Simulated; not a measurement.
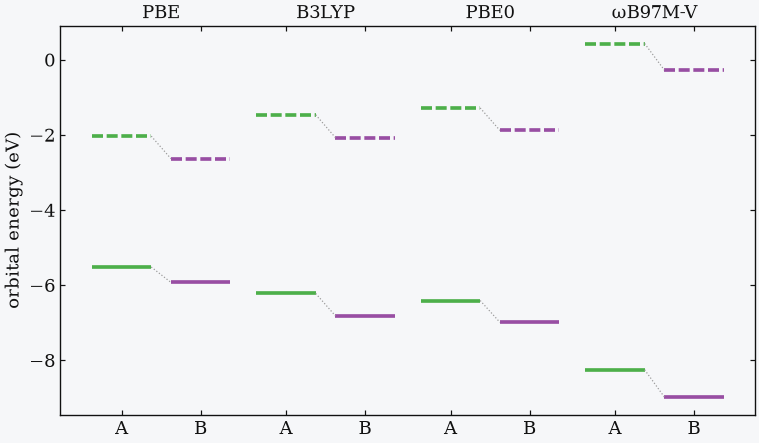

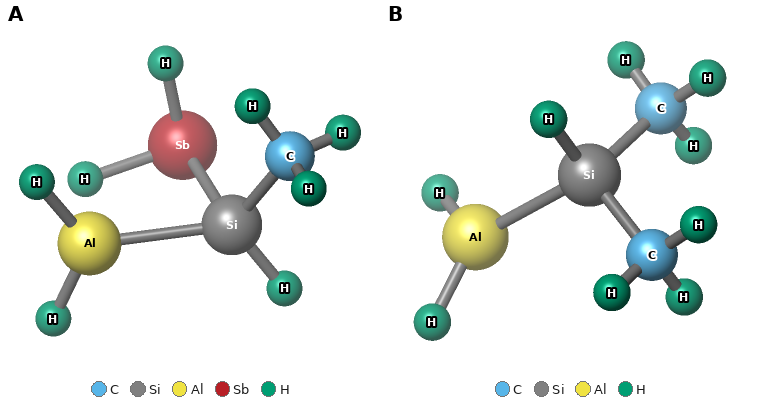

One change: A, CH₈AlSbSi (SMILES C[Si@@H]([AlH2])[SbH2]), becomes B, C₂H₉AlSi (SMILES C[SiH](C)[AlH2]). SbH₂ on Si is replaced by CH₃. HOMO (solid) and LUMO (dashed) computed in def2-TZVPP at PBE0-D4/def2-TZVP geometries, both minima by their frequencies, gas phase. Empty levels above zero depend strongly on the basis.

> What does the change do to HOMO and LUMO?

PBE: the HOMO falls by 0.41 eV, the LUMO falls by 0.60 eV, and the separation goes from 3.49 to 3.29 eV. B3LYP: the HOMO falls by 0.60 eV, the LUMO falls by 0.61 eV, and the separation goes from 4.76 to 4.75 eV. PBE0: the HOMO falls by 0.58 eV, the LUMO falls by 0.60 eV, and the separation goes from 5.13 to 5.11 eV. ωB97M-V: the HOMO falls by 0.73 eV, the LUMO falls by 0.71 eV, and the separation goes from 8.68 to 8.70 eV.

> Do the functionals agree on the effect?

They agree on the direction for both levels; the HOMO shift lies between −0.73 and −0.41 eV and the LUMO shift between −0.71 and −0.60 eV, while the separations themselves differ by up to 5.4 eV between functionals.

Note: core potentials past krypton; spin-orbit coupling is left out, and with Sb it can shift these values.
